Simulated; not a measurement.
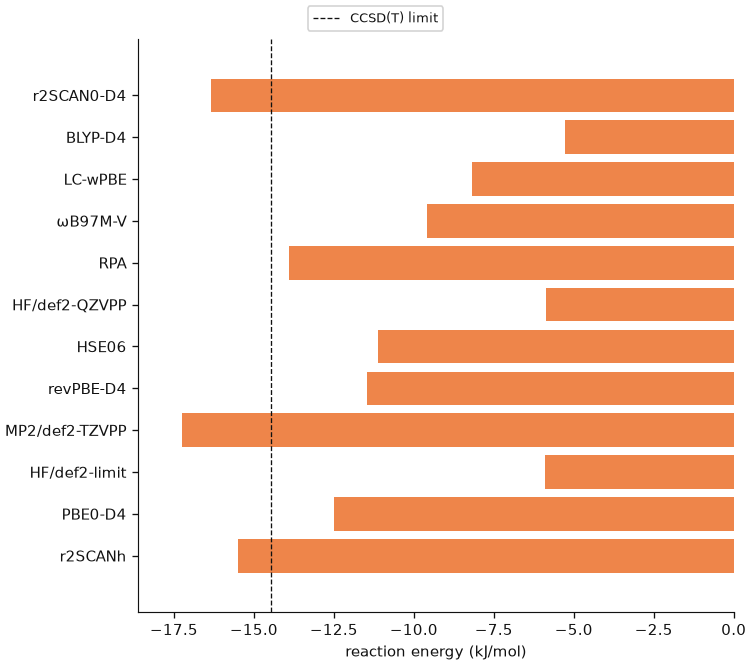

Electronic reaction energy of Si₂H₅OBr (O[SiH2][SiH2]Br) + SnSiH₃F₃ (F[Si](F)(F)[SnH3]) → SnSi₂H₈O (O[SiH2][SiH2][SnH3]) + SiBrF₃ (F[Si](F)(F)Br) (SMILES in brackets) at several levels (functionals in def2-TZVPP unless a basis is named), isolated molecules at PBE0-D4 triple-zeta geometries, minima by their frequencies, no zero-point or thermal terms. The line is frozen-core CCSD(T) at the basis limit (MP2 extrapolated from triple and quadruple zeta, plus CCSD(T) less MP2 in a smaller set). RPA holds a correlation term that converges slowly with the basis, so part of the distance to the limit is basis error. No dispersion term is added to LC-wPBE, HSE06 and r2SCANh. The distance of MP2/def2-TZVPP to the limit includes basis error. Core potentials past Kr.

> What range do the values span, the line included?

From −17.2 kJ/mol (MP2/def2-TZVPP) to −5.3 kJ/mol (BLYP-D4).

> Give the values.

```tsv
level	kJ/mol	less CCSD(T) limit
r2SCAN0-D4	−16.3	−1.9
BLYP-D4	−5.3	9.2
LC-wPBE	−8.2	6.3
ωB97M-V	−9.6	4.9
RPA	−13.9	0.6
HF/def2-QZVPP	−5.9	8.6
HSE06	−11.1	3.4
revPBE-D4	−11.5	3.0
MP2/def2-TZVPP	−17.2	−2.8
HF/def2-limit	−5.9	8.6
PBE0-D4	−12.5	2.0
r2SCANh	−15.5	−1.0
CCSD(T) limit	−14.5	0.0
```

Note: no scalar relativity up to krypton; outer-core shells are correlated without core-valence functions, which makes the correlated values less sure; spin-orbit coupling is left out, and with Sn it can shift these values; one conformer of each flexible molecule.
